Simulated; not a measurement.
**Single-point calculation of K₃Pd**

The run: single-point calculation of K₃Pd (P6₃/mmc, 8 atoms in the cell). Method and program: DFT PBE, scalar-relativistic, plane waves, PAW, no spin polarisation.

The structure was made by swapping elements on the sites of another compound; it need not be a known phase. It belongs to a series of runs on one base structure; here: Na3As type (P6_3/mmc, No. 194). Figures and captions count atoms from 1; the log counts them from 0 in places.

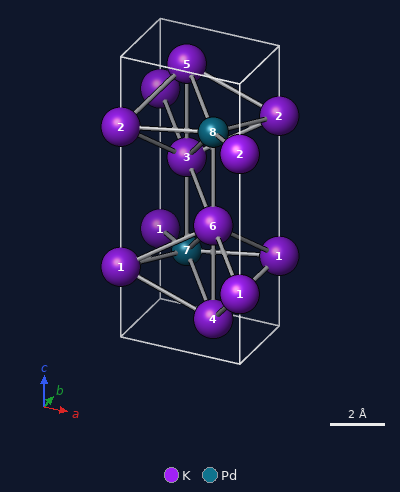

*The input geometry (ball-and-stick view of the cell of the calculation, seen slightly off an axis; atoms are numbered from 1 in the order of the input).*

Near neighbours in the crystal (not all of them lie inside the picture): K has 6 K at 3.96 Å and 3 Pd at 3.54 Å; K has 7 K at 3.57 to 3.96 Å and 4 Pd at 3.57 to 3.96 Å; Pd has 11 K at 3.54 to 3.96 Å.

### Input
```yaml
crystal:
  lattice:
    - [6.1250639473, 0.0, 0.0]
    - [-3.0625319736, 5.3044609782, 0.0]
    - [0.0, 0.0, 10.7006379568]
  atoms:
    - { symbol: K, position: [0.0, 0.0, 0.25] }
    - { symbol: K, position: [0.0, 0.0, 0.75] }
    - { symbol: K, position: [0.3333333333, 0.6666666667, 0.5833] }
    - { symbol: K, position: [0.6666666667, 0.3333333333, 0.0833] }
    - { symbol: K, position: [0.3333333333, 0.6666666667, 0.9167] }
    - { symbol: K, position: [0.6666666667, 0.3333333333, 0.4167] }
    - { symbol: Pd, position: [0.3333333333, 0.6666666667, 0.25] }
    - { symbol: Pd, position: [0.6666666667, 0.3333333333, 0.75] }
basis:
  ecutwfc: 420
kpoints:
  mp_grid: { grid: [3, 3, 2] }
hamiltonian:
  xc: pbe
scf:
  occupations: { method: gaussian, width: 0.1 }
  lower_state_search: "off"
output:
  forces: true
  stress: true
  eigenvalues: true
```

Run as:
```bash
dft run input.yaml --threads 1 --pin off --max-ram 2560MiB --backend cpu --events-out ev --progress --plain --runs-dir out
```

### What the program printed
```
Engine: dft, aarch64-unknown-linux-gnu
Pseudopotentials: kind: paw
Pseudopotential: K, paw, valence charge 9, recommended cutoff 420 eV (normal), K.paw
Pseudopotential: Pd, paw, valence charge 18, recommended cutoff 420 eV (normal), Pd.paw
Functional definition: PBE
  parameter kappa = 0.804
  parameter beta = 0.06672455060314922
  exchange = pbe_x(kappa = kappa, mu = beta*pi^2/3)
  correlation = pbe_c(beta = beta)
Crystal: 8 atoms, lattice volume = 347.665 Å³
Basis set: ecut = 420 eV, 6773 PW (Γ), exchange–correlation on 90×90×144 points (8 copies of the dense FFT grid, shifted against one another)
Bands: 54, of which v1, the nominal top of the filled ones, is band 45 counted from 1 (44 counted from 0)
Symmetry: 24 space group operations
Space group: P63/mmc (ITA 194), of the structure as read, at distance tolerance 7.0e-5 Å
k-points: 6 of 18
Non-local potential: K, projectors of the file, l = 0: 3, l = 1: 2, l = 2: 2
Non-local potential: Pd, projectors of the file, l = 0: 2, l = 1: 2, l = 2: 2, l = 3: 1
PAW form: soft (Blöchl's): semilocal exchange-correlation on the pseudo side does not see the compensation charge
PAW one-centre angular grid: K, 110 points (default); XC on 64 Gauss nodes
PAW one-centre angular grid: Pd, 590 points (default); XC on 64 Gauss nodes
Initial density: superposition of atomic densities (neutral atoms: chi_scale 0, normalization atom), corrected by the library's trained network
Initial wavefunctions: pseudopotential atomic-orbital guess
Functional: x = pbe(κ = 0.804, μ = 0.2195149727645171), c = pbe(β = 0.06672455060314922)
SCF iter   1: F=—  HF=-23171.314412 eV  |F-HF|=—  |Δ(HF+E_count)|=         —  Δρ=1.57e-3  dr2=2.13e-2  ethr=1.77e-3  ⟨swp⟩=9.0  Hψ=1390  notcnv=0
preconditioner: auto → Kerker (q_TF=auto, 2.178 Å⁻¹)  [metal: Δε(μ)=0.102 eV  Ē_g=11.155 eV  σ=0.100 eV  W_gap=0.44  n_scr=66 (ndim 8)  ℏωp=15.7 eV  f_vac=0.000  D(μ)=16.13/eV (n_scr^D=134)]
SCF iter   2: F=—  HF=-23171.315988 eV  |F-HF|=—  |Δ(HF+E_count)|=   1.58e-3  Δρ=1.02e-3  dr2=1.54e-2  ethr=2.36e-5  ⟨swp⟩=1.8  Hψ=409  notcnv=0
SCF iter   3: F=—  HF=-23171.314944 eV  |F-HF|=—  |Δ(HF+E_count)|=   1.04e-3  Δρ=1.17e-3  dr2=7.53e-3  ethr=1.71e-5  ⟨swp⟩=2.0  Hψ=388  notcnv=0
SCF iter   4: F=—  HF=-23171.313691 eV  |F-HF|=—  |Δ(HF+E_count)|=   1.25e-3  Δρ=4.28e-4  dr2=1.51e-3  ethr=8.37e-6  ⟨swp⟩=2.0  Hψ=390  notcnv=0
SCF iter   5: F=—  HF=-23171.313534 eV  |F-HF|=—  |Δ(HF+E_count)|=   1.57e-4  Δρ=9.84e-5  dr2=1.21e-4  ethr=1.68e-6  ⟨swp⟩=2.0  Hψ=374  notcnv=0
SCF iter   6: F=—  HF=-23171.313529 eV  |F-HF|=—  |Δ(HF+E_count)|=   4.77e-6  Δρ=4.33e-5  dr2=1.52e-5  ethr=1.34e-7  ⟨swp⟩=2.2  Hψ=418  notcnv=0
SCF iter   7: F=—  HF=-23171.313624 eV  |F-HF|=—  |Δ(HF+E_count)|=   9.51e-5  Δρ=1.79e-5  dr2=2.01e-6  ethr=1.69e-8  ⟨swp⟩=2.2  Hψ=494  notcnv=0
SCF iter   8: F=—  HF=-23171.313625 eV  |F-HF|=—  |Δ(HF+E_count)|=   4.11e-7  Δρ=4.85e-6  dr2=2.08e-7  ethr=2.23e-9  ⟨swp⟩=2.0  Hψ=398  notcnv=0
SCF iter   9: F=-23171.313625 eV  HF=-23171.313625 eV  |F-HF|=2.74e-8  |Δ(HF+E_count)|=   2.12e-8  Δρ=2.68e-6  dr2=7.10e-8  ethr=1.11e-10  ⟨swp⟩=9.8  Hψ=1318  notcnv=0
SCF 1 converged in 9 iterations: F = -23171.313625 eV  dr2 = 7.10e-8
  greatest PAW one-centre occupation: 0.999 electrons in one spin orbital (limit 2), on the Pd atom at site 7 (counted from 0), in its partial waves of l = 0
```

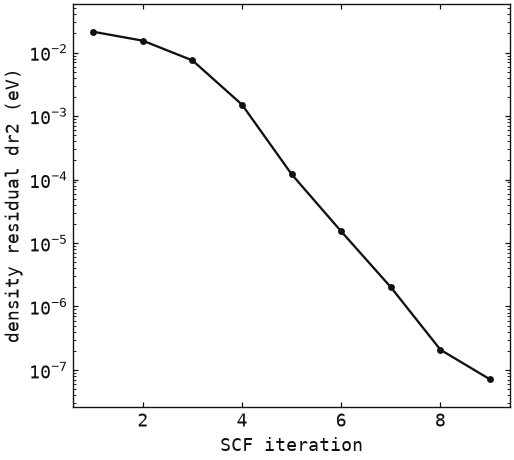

*Convergence of the self-consistent field: density residual dr2 against the SCF iteration.*

The residual falls at every step.

```
SCF converged after 9 iterations
Free energy (F): -23171.313625 eV
Harris-Foulkes:  -23171.313625 eV  (|F-HF|=2.74e-8)
Internal energy: -23171.231726 eV  (E = F + TS)
E sigma→0 (E₀):  -23171.272675 eV
Entropy (-TS):   -0.081898 eV (-10.237 meV/atom)
Fermi energy:    4.335061 eV
--- Per-component energies (eV) ---
  E_band       = -1490.780789
  E_kinetic    = 2553.851136
  E_local      = -11105.878815  (includes V_loc(G=0)·N_el)
  E_nonlocal   = 514.626301
  E_hartree    = 4395.185624
  E_xc         = -1142.170206
  E_vxc        = -1403.834114  (∫ρ·V_xc dr)
  E_paw        = -12195.801339  (= ΣΔE_a)
  E_vpaw       = -839.908172  (= ΣTr[D̂ρ^β])
  E_aug_tail   = 0.000387  (compensation charges beyond the density's cutoff)
  E_ewald      = -6191.044815
  E_smearing   = -0.081898  (= −TS)
  E_closure    = 0.000000  (closes the sum)
  Σ components = -23171.313625   (vs F -23171.313625, Δ=0.00e0)
--- Forces (eV/Å), atoms counted from 1 ---
  atom   1  K      0.00000000     0.00000000     0.00000000
  atom   2  K     -0.00000000    -0.00000000     0.00000000
  atom   3  K     -0.00000000    -0.00000000    -0.25808044
  atom   4  K     -0.00000000     0.00000000    -0.25808044
  atom   5  K     -0.00000000    -0.00000000     0.25808044
  atom   6  K     -0.00000000     0.00000000     0.25808044
  atom   7  Pd     0.00000000    -0.00000000     0.00000000
  atom   8  Pd    -0.00000000     0.00000000     0.00000000
  max |Σ_I F_I| component: 1.11e-16 eV/Å
--- Stress (GPa, compression-positive) ---
       -0.609044       0.000000       0.000000
        0.000000      -0.609044       0.000000
        0.000000       0.000000      -0.024327
  P = ⅓ Tr σ = -0.4141 GPa (-4.141 kbar)
--- Band table (eV; the first three rows and the last of 6) ---
  k-point 0: bands = ["-78.5812", "-78.5812", "-44.3574", "-44.3574", "-44.3574", "-44.3574", "-44.3358", "-44.3358", "-27.5194", "-27.5017", "-27.4979", "-27.4802", "-27.2635", "-27.2634", "-11.1254", "-11.0994", "-11.0670", "-11.0670", "-11.0274", "-11.0274", "-10.9887", "-10.9887", "-10.9406", "-10.9406", "-10.9072", "-10.8856", "-10.8046", "-10.7858", "-10.7415", "-10.7415", "-10.7339", "-10.7339", "1.5498", "2.4838", "2.9542", "2.9542", "2.9607", "2.9607", "2.9693", "2.9832", "2.9832", "2.9845", "2.9845", "3.0493", "3.5498", "5.9244", "5.9454", "5.9454", "6.2065", "6.2065", "6.3336", "6.9883", "6.9883", "7.2730"]
  k-point 1: bands = ["-78.5812", "-78.5812", "-44.3574", "-44.3574", "-44.3574", "-44.3574", "-44.3358", "-44.3358", "-27.5137", "-27.5137", "-27.4859", "-27.4859", "-27.2634", "-27.2634", "-11.1125", "-11.1125", "-11.0524", "-11.0524", "-11.0524", "-11.0524", "-10.9596", "-10.9596", "-10.9596", "-10.9596", "-10.8956", "-10.8956", "-10.7960", "-10.7960", "-10.7376", "-10.7376", "-10.7376", "-10.7376", "1.9069", "1.9069", "2.9502", "2.9502", "2.9575", "2.9575", "2.9575", "2.9575", "2.9835", "2.9835", "2.9835", "2.9835", "4.6727", "4.6727", "6.0547", "6.0547", "6.0547", "6.0547", "7.1177", "7.1177", "7.2199", "7.2199"]
  k-point 2: bands = ["-78.5812", "-78.5812", "-44.3574", "-44.3574", "-44.3574", "-44.3574", "-44.3358", "-44.3358", "-27.5152", "-27.5049", "-27.4941", "-27.4839", "-27.2639", "-27.2638", "-11.1364", "-11.1249", "-11.0823", "-11.0379", "-11.0358", "-11.0357", "-10.9842", "-10.9829", "-10.9825", "-10.9331", "-10.8889", "-10.8738", "-10.7892", "-10.7827", "-10.7435", "-10.7380", "-10.7353", "-10.7298", "2.1932", "2.8262", "2.8966", "2.9099", "2.9229", "2.9575", "2.9700", "2.9738", "2.9805", "2.9964", "2.9999", "3.1259", "4.2503", "4.3637", "4.7764", "5.8352", "5.9973", "6.1113", "6.1716", "6.4474", "7.1128", "7.2214"]
  k-point 5: bands = ["-78.5812", "-78.5812", "-44.3574", "-44.3574", "-44.3574", "-44.3574", "-44.3358", "-44.3358", "-27.5098", "-27.5098", "-27.4890", "-27.4890", "-27.2641", "-27.2641", "-11.1319", "-11.1319", "-11.0678", "-11.0678", "-11.0527", "-11.0527", "-10.9754", "-10.9754", "-10.9502", "-10.9502", "-10.8796", "-10.8796", "-10.7819", "-10.7819", "-10.7433", "-10.7433", "-10.7285", "-10.7285", "2.8796", "2.8796", "2.8829", "2.8829", "2.9173", "2.9173", "2.9808", "2.9808", "3.0097", "3.0097", "3.1483", "3.1483", "4.3723", "4.3723", "4.4128", "4.4128", "6.2530", "6.2530", "6.2987", "6.2987", "6.5322", "6.5322"]
```

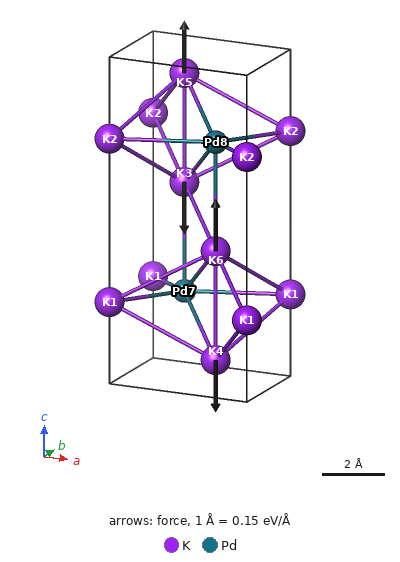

*Forces on the atoms as black arrows (ball-and-stick view of the cell of the calculation, seen slightly off an axis; atoms are numbered from 1 in the order of the input).*

The largest act on K3, K4, K5, K6 (0.26 eV/Å). The geometry is not a stationary point of this energy.

### Summary

```tsv
quantity	value
outcome	converged
space group (tolerance 0.01 Å)	P6₃/mmc (194)
electrons treated	90
free energy	−23171.3136 eV
Fermi energy	4.335 eV
gap on the k-point mesh	none (metallic)
pressure	−0.41 GPa
largest force (length of the vector)	0.258 eV/Å
hardware	1 thread of Arm Neoverse V1, 24 GiB of memory available, shared host
wall time	7.3 s
peak memory	0.52 GiB
```
